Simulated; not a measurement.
# Gate voltage at the highest density: 2H-MoOS monolayer

A layer charged from one gate needs a voltage that grows with the carrier density; the slope is e over the total capacitance.

How it was computed: unnamed code, plane waves with PAW datasets (the program's set soft_2), PBE-D3(BJ); isolated slab, charged sheet 4 Å from the outer atoms behind model barriers, atoms held, Fermi-Dirac smearing of 0.02585 eV. The voltage is that of the gate against the layer's Fermi level, from the uncharged case, which has a gap of 1.19 eV.

```tsv
run	added electrons (10¹³ per cm²)	gate voltage (V)
run 1	−1.00	−1.21
run 2	−2.00	−1.86
run 3	−4.00	−3.14
run 4	−7.00	−5.08
run 5	−11.00	?
```

Q: Estimate the withheld value from the rows shown.

A least-squares line through the 4 rows shown has slope 0.6445 and intercept −0.5668; no row lies more than 0.01 V off it. The capacitance is 1.602/0.6445 = 2.49 µF/cm², against 2.21 µF/cm² for plates 4 Å apart in vacuum; it is the larger, as where the added charge has its centre outside the outer atoms (not examined here). The intercept is mostly the shift of the Fermi level from inside the gap to the band edge. At −11.00 it gives 0.6445 × (−11.00) + (−0.5668) = −7.66 V, beyond the rows fitted. Rounding and scatter of the rows alone allow about ±0.012 V there.

The run itself gives −7.68 V: a miss of −0.02 V, or 0.3 % of the value. The capacitance falls a little towards the highest density.

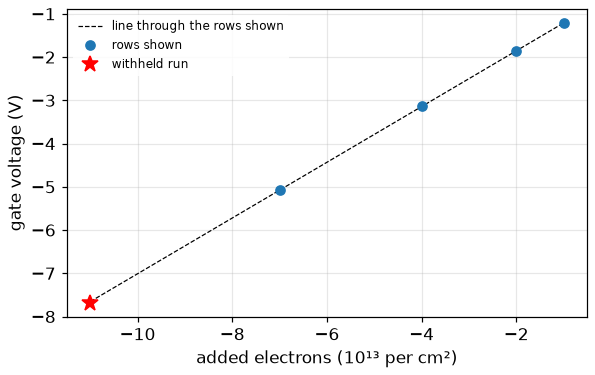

The fit and the withheld run.

**Limits.** The gates are model sheets, not atoms, and low densities sample few k-points.

Wall times in the study that this comes from, which may hold more runs than are used here (PBE-D3(BJ), MoSO, 3 atoms, cutoff 420 eV), all on 4 threads of Arm Neoverse V1, shared host:

| run | charge | k-mesh | wall time |
| --- | --- | --- | --- |
| cell relaxation | 0 | 12×12×1 | 23 s |
| SCF, bands and DOS | 0 | 54×54×1 | 60 s |
| SCF and bands | +0.007697 | 54×54×1 | 72 s |
| SCF and bands | +0.015395 | 54×54×1 | 67 s |
| SCF and bands | +0.030789 | 54×54×1 | 76 s |
| SCF and bands | +0.053881 | 54×54×1 | 76 s |
| SCF and bands | +0.08467 | 54×54×1 | 69 s |
| SCF, bands and DOS | -0.015395 | 54×54×1 | 73 s |
| SCF, bands and DOS | -0.046184 | 54×54×1 | 72 s |
| relaxation of atoms | -0.046184 | 18×18×1 | 17 s |
| relaxation of atoms | -0.015395 | 18×18×1 | 17 s |

[Logs are printed without paths, hosts, clocks, repeated set-up lines and the standing remarks that a program may print on its own settings, such as how far it seeks lower states.]
